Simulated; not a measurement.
# CH2O (SMILES [CH2][O]): levels of theory compared

We compute a comparison of 6 runs (U-wB97M-V/STO-3G, UB3LYP/STO-3G, UMP2/STO-3G, UBCCD(T)/STO-3G, UCCSDT(Q)/STO-3G, UCCSDTQ/STO-3G) of CH2O. 

The calculation is run with an electronic-structure code.

46 further runs of the same task are left out: 46 set aside as unsound or not needed.

### 1 The molecule

The species is CH2O (4 atoms), meant as a triplet with charge 0. SMILES: `[CH2][O]`. The H3–C1 distance was set to 1.654 Å, away from the relaxed value. At this shape a bond of the SMILES string is far longer than usual.

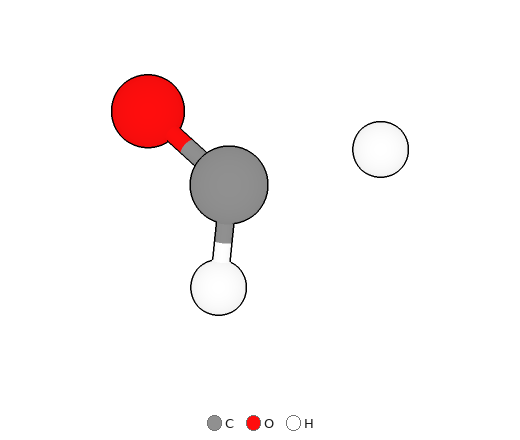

Viewed from a chosen angle; carbon grey, oxygen red, hydrogen white.

### 2 A single-point energy at U-wB97M-V/STO-3G (run 1)

Contents of job.yaml:

```yaml
crystal:
  periodic: [false, false, false]
  atoms:
    - {symbol: C, position_ang: [0.556306, -0.258049, -0.189601]}
    - {symbol: O, position_ang: [1.473886, 0.448431, 0.342089]}
    - {symbol: H, position_ang: [-0.951980, 0.417180, -0.270270]}
    - {symbol: H, position_ang: [0.430026, -1.282769, 0.198449]}
basis:
  gaussian: {orbitals: STO-3G}
magnetization: {spin_polarized: true, initial_magnetization: 2}
hamiltonian: {xc: {name: wB97M-V}}
accuracy: high
```

Started as:

```sh
$ dft run job.yaml --threads 1 --pin off --max-ram 2610MiB --events-out events.jsonl --progress --plain --runs-dir runs
```

What it wrote:

```text
Warning: RAYON_NUM_THREADS=1 ignored (pool sized by the plan → 1); use --threads N
Functional definition: wB97M-V
  name "wB97M-V"
  parameter omega = 0.3/bohr
  parameter cx = 0.15
  parameter cx01 = 1.007
  parameter cx10 = 0.259
  parameter css00 = 0.443
  parameter css04 = -1.437
  parameter css10 = -4.535
  parameter css20 = -3.390
  parameter css43 = 4.278
  parameter cos00 = 1.000
  parameter cos10 = 1.358
  parameter cos20 = 2.924
  parameter cos21 = -8.812
  parameter cos60 = -1.390
  parameter cos61 = 9.142
  parameter b = 6.0
  parameter c = 0.01
  gx(w, u) = 1 - cx + cx01*u + cx10*w
  gss(w, u) = css00 + css04*u^4 + css10*w + css20*w^2 + css43*w^4*u^3
  gos(w, u) = cos00 + cos10*w + (cos20 + cos21*u)*w^2 + (cos60 + cos61*u)*w^6
  exchange = spin_sum(e_x_unif_sr(omega)*gx(b97_w, b97_u_x)) + cx*exact_x_sr(omega) + exact_x_lr(omega)
  correlation = spin_sum(e_c_pw_mod_same_spin*gss(b97_w, b97_u_same))
      + integral(e_c_pw_mod_opposite_spin*gos(b97_w_opposite, b97_u_opposite)) + vv10(b, c)
187 factors; integrals over basis functions are off by at most 1.1e-8 eV
106 factors; integrals over basis functions are off by at most 5.3e-10 eV
mean field evaluation 1: about -3068.0222 eV, gradient 8.8e0 eV
mean field evaluation 2: about -3068.2302 eV, gradient 9.1e0 eV
mean field evaluation 4: about -3068.6982 eV, gradient 4.2e-1 eV
mean field evaluation 8: about -3068.6656 eV, gradient 1.2e-2 eV
mean field evaluation 16: about -3068.6656 eV, gradient 1.0e-4 eV
mean field -3068.66557535 eV, -112.7713798780 hartree, gradient 3.4e-8 eV, S^2 2.027532; 0 other end points of the search recorded, 0 dependent functions left out
reference -3068.66557711 eV, -112.7713799427 hartree; 9, 7 occupied and 3, 5 virtual orbitals, 187 factors
Total energy: -3068.66557711 eV, -112.7713799427 hartree
```

It took 14 s on 1 thread of Arm Neoverse V1, shared host; peak memory 0.34 GiB.

### 3 The energy at UB3LYP/STO-3G (run 2)

Contents of molecule.yaml:

```yaml
crystal:
  periodic: [false, false, false]
  atoms:
    - {symbol: C, position_ang: [0.556306, -0.258049, -0.189601]}
    - {symbol: O, position_ang: [1.473886, 0.448431, 0.342089]}
    - {symbol: H, position_ang: [-0.951980, 0.417180, -0.270270]}
    - {symbol: H, position_ang: [0.430026, -1.282769, 0.198449]}
basis:
  gaussian: {orbitals: STO-3G}
magnetization: {spin_polarized: true, initial_magnetization: 2}
hamiltonian: {xc: {name: B3LYP}}
accuracy: high
```

Started as:

```sh
$ dft run molecule.yaml --threads 1 --pin off --max-ram 2610MiB --events-out events.jsonl --progress --plain --runs-dir runs
```

What it wrote:

```text
Warning: RAYON_NUM_THREADS=1 ignored (pool sized by the plan → 1); use --threads N
Functional definition: B3LYP
  name "B3LYP"
  parameter a0 = 0.2
  parameter ax = 0.72
  parameter ac = 0.81
  exchange = (1 - a0 - ax)*slater_x + ax*b88_x + a0*exact_x
  correlation = (1 - ac)*vwn_rpa_c + ac*lyp_c
187 factors; integrals over basis functions are off by at most 1.1e-8 eV
mean field evaluation 1: about -3068.9275 eV, gradient 4.2e0 eV
mean field evaluation 2: about -3069.1645 eV, gradient 1.6e0 eV
mean field evaluation 4: about -3069.1955 eV, gradient 5.2e-1 eV
mean field evaluation 8: about -3069.1674 eV, gradient 3.6e-2 eV
mean field evaluation 16: about -3069.1675 eV, gradient 1.6e-5 eV
mean field -3069.16749964 eV, -112.7898252552 hartree, gradient 8.1e-8 eV, S^2 2.028167; 0 other end points of the search recorded, 0 dependent functions left out
reference -3069.16752058 eV, -112.7898260249 hartree; 9, 7 occupied and 3, 5 virtual orbitals, 187 factors
Total energy: -3069.16752058 eV, -112.7898260249 hartree
```

Wall time 1.2 s (1 thread of Arm Neoverse V1, shared host); peak memory 0.1 GiB.

Run 3 isn't shown in full; the table further down has it.

### 4 The energy at UBCCD(T)/STO-3G (run 4)

Contents of input.yaml:

```yaml
crystal:
  periodic: [false, false, false]
  atoms:
    - {symbol: C, position_ang: [0.556306, -0.258049, -0.189601]}
    - {symbol: O, position_ang: [1.473886, 0.448431, 0.342089]}
    - {symbol: H, position_ang: [-0.951980, 0.417180, -0.270270]}
    - {symbol: H, position_ang: [0.430026, -1.282769, 0.198449]}
basis:
  gaussian:
    orbitals: STO-3G
magnetization:
  spin_polarized: true
  initial_magnetization: 2
correlation:
  method: bccd_t
  frozen_orbitals: {C: 1, H: 0, O: 1}
accuracy: high
scf:
  omitted_lower_state_checks: [cluster_reference, increment]
```

Started as:

```sh
$ dft run input.yaml --threads 1 --pin off --max-ram 2610MiB --events-out events.jsonl --progress --plain --runs-dir runs
```

What it wrote, shortened:

```text
Warning: RAYON_NUM_THREADS=1 ignored (pool sized by the plan → 1); use --threads N
Functional definition: HF
  name "HF"
[...]
187 factors; integrals over basis functions are off by at most 1.1e-8 eV
[...]
mean field -3053.35158001 eV, -112.2086009294 hartree, gradient 7.0e-8 eV, S^2 2.201628; 0 other end points of the search recorded, 0 dependent functions left out
2 core orbitals not correlated: weight in the atoms' cores, before any rotation towards them, 1.000 or more for the frozen orbitals, at most 0.000 for the correlated occupied ones
reference -3053.35158001 eV, -112.2086009294 hartree; 7, 5 occupied and 3, 5 virtual orbitals, 187 factors
second order -1.87084102 eV of doubles, -0.00000000 eV of singles
cycle   1  -2.35370338 eV  change   -4.8e-1 eV  update   9.0e-2
[...]
cycle  36  -3.07686996 eV  change    1.1e-9 eV  update  9.1e-10
perturbative correction -0.11429937 eV, -0.0042004243 hartree
Total energy: -3056.54274934 eV, -112.3258742393 hartree
Checks for a lower state left out: cluster_reference, increment
```

It took 0.22 s on 1 thread of Arm Neoverse V1, shared host.

Run 5 isn't shown in full; the table further down has it.

### 5 A single-point energy at UCCSDTQ/STO-3G (run 6)

Changes to input.yaml since step 4:

```diff
@@ -14,3 +14,3 @@
 correlation:
-  method: bccd_t
+  method: ccsdtq
   frozen_orbitals: {C: 1, H: 0, O: 1}
```

Started as:

```sh
$ dft run input.yaml --threads 1 --pin off --max-ram 2610MiB --events-out events.jsonl --progress --plain --runs-dir runs
```

What it wrote, shortened:

```text
Warning: RAYON_NUM_THREADS=1 ignored (pool sized by the plan → 1); use --threads N
Functional definition: HF
  name "HF"
[...]
187 factors; integrals over basis functions are off by at most 1.1e-8 eV
[...]
mean field -3053.35158001 eV, -112.2086009294 hartree, gradient 7.0e-8 eV, S^2 2.201628; 0 other end points of the search recorded, 0 dependent functions left out
2 core orbitals not correlated: weight in the atoms' cores, before any rotation towards them, 1.000 or more for the frozen orbitals, at most 0.000 for the correlated occupied ones
reference -3053.35158001 eV, -112.2086009294 hartree; 7, 5 occupied and 3, 5 virtual orbitals, 187 factors
second order -1.87084102 eV of doubles, -0.00000000 eV of singles
cycle   1  -2.29171310 eV  change   -4.2e-1 eV  update   9.2e-2
[...]
cycle  42  -3.25453673 eV  change  -6.1e-11 eV  update   1.1e-9
Total energy: -3056.60611674 eV, -112.3282029481 hartree
Checks for a lower state left out: cluster_reference, increment
```

Wall time 22 s (1 thread of Arm Neoverse V1, shared host); peak memory 0.19 GiB.

### 6 Overview of the runs

| run | level | frozen core orbitals | energy (Eh) | ⟨S²⟩ | wall time |
| --- | --- | --- | --- | --- | --- |
| 1 | U-wB97M-V/STO-3G | – | -112.771380 | 2.028 | 14 s |
| 2 | UB3LYP/STO-3G | – | -112.789826 | 2.028 | 1.2 s |
| 3 | UMP2/STO-3G | 2 | -112.277353 | 2.202 | 0.08 s |
| 4 | UBCCD(T)/STO-3G | 2 | -112.325874 | 2.202 | 0.22 s |
| 5 | UCCSDT(Q)/STO-3G | 2 | -112.328224 | 2.202 | 0.67 s |
| 6 | UCCSDTQ/STO-3G | 2 | -112.328203 | 2.202 | 22 s |

### 7 Summary of results

| quantity | value |
| --- | --- |
| run 6: total energy | -112.32820 Eh |
| run 6: correlation energy (2 core orbitals frozen) | -119.6 mEh |
| run 6: ⟨S²⟩ of the reference determinant | 2.202 |
| run 6: T1 diagnostic | 0.051 |

Totals of different functionals can't be ranked against each other. In runs 1, 2, 3, 4, 5, 6 the basis is minimal, so the values are rough. Spin contamination of the reference: run 3 ⟨S²⟩ = 2.20, run 4 ⟨S²⟩ = 2.20, run 5 ⟨S²⟩ = 2.20, run 6 ⟨S²⟩ = 2.20. All runs together took 38 s, the longest 22 s.
